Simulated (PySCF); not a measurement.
**Run report: InO, geometry relaxation**

The run: geometry relaxation of InO, multiplicity 2. Method and program: PBE0-D3(BJ)/def2-SVP geometry optimisation, gas phase (PySCF 2.14.0).

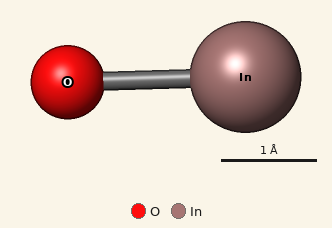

*The structure as given in the input (ball-and-stick view, seen at a tilt). Sticks mark near contacts.*

### Input
```
{"job": {"xc": "PBE0", "basis": "def2-SVP", "d3": "d3bj", "grid": 1, "maxiter": 30, "shake": 0.01, "kind": "geom"}, "charge": 0, "multiplicity": 2}
O      0.945320    -0.028900     0.001890
In    -0.927830     0.000090    -0.014010
```

The first line tells a small driver script what to run in PySCF; the rest is the geometry in Å.

Launched with:
```bash
OMP_NUM_THREADS=1 python <driver script> task.json out
```

### Output
```
step   0  E = -265.15136191  max force = 0.032080
step   1  E = -265.15314273  max force = 0.011188
step   2  E = -265.15350779  max force = 0.002520
step   3  E = -265.15352564  max force = 0.000272
step   4  E = -265.15352720  max force = 0.000076
optimisation converged
```

### Trajectory as extended XYZ (Å, eV, eV/Å), 5 frames, from step=0 to step=4
```
2
Properties=species:S:1:pos:R:3:forces:R:3 step=0 energy=-7215.13606
O     0.9453   -0.0289    0.0019    1.6496  -0.0214   0.0117
In   -0.9278    0.0001   -0.0140   -1.6496   0.0214  -0.0117
2
Properties=species:S:1:pos:R:3:forces:R:3 step=1 energy=-7215.18452
O     1.0124   -0.0384    0.0036   -0.5753   0.0188  -0.0083
In   -0.9714    0.0092   -0.0169    0.5753  -0.0188   0.0083
2
Properties=species:S:1:pos:R:3:forces:R:3 step=2 energy=-7215.19445
O     0.9985   -0.0356    0.0022   -0.1296   0.0079  -0.0034
In   -0.9574    0.0063   -0.0157    0.1296  -0.0079   0.0034
2
Properties=species:S:1:pos:R:3:forces:R:3 step=3 energy=-7215.19494
O     0.9944   -0.0322    0.0008    0.0140   0.0043  -0.0018
In   -0.9534    0.0029   -0.0142   -0.0140  -0.0043   0.0018
2
Properties=species:S:1:pos:R:3:forces:R:3 step=4 energy=-7215.19498
O     0.9948   -0.0301   -0.0001    0.0034   0.0039  -0.0016
In   -0.9537    0.0009   -0.0133   -0.0034  -0.0039   0.0016
```

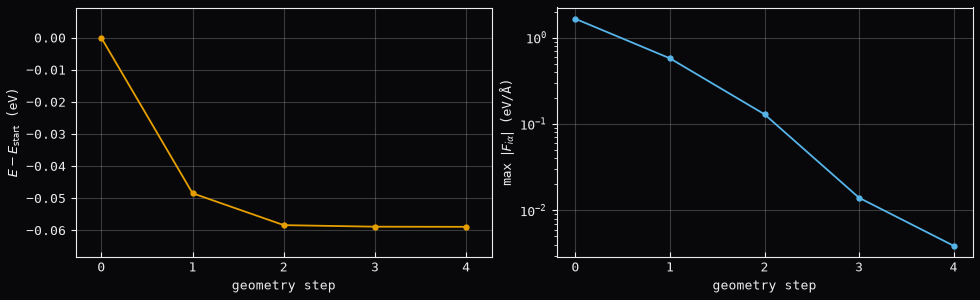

*Progress of the relaxation, step by step (steps are counted from 0).*

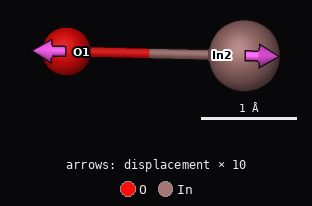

*The starting structure with the displacements as pink arrows, magnified 10 times (ball-and-stick view, seen at a tilt). The two geometries are laid on each other by the best rigid fit.*

The largest moves after the best rigid fit, 0.038 Å, are those of O1 and In2. By element the largest moves are O 0.038 Å, In 0.038 Å. Among the contacts that change: O1–In2 1.873 → 1.949 Å. After 4 geometry steps the energy has fallen by 0.059 eV. The largest force component goes from 1.6 to 0.0039 eV/Å. (Atoms are counted from 1 in the order of the input.)

### Key numbers

| quantity | value |
| --- | --- |
| outcome | converged |
| total energy | −265.153527 hartree |
| ⟨S²⟩ | 0.767 |
| dipole moment | 3.73 D |
| point group | Cinfv |
| hardware | 1 CPU thread, shared host |
| wall time | 4.7 s |
| peak memory | 0.25 GiB |

Hardware used: one thread of Arm Neoverse V1. The machine was shared with other jobs.
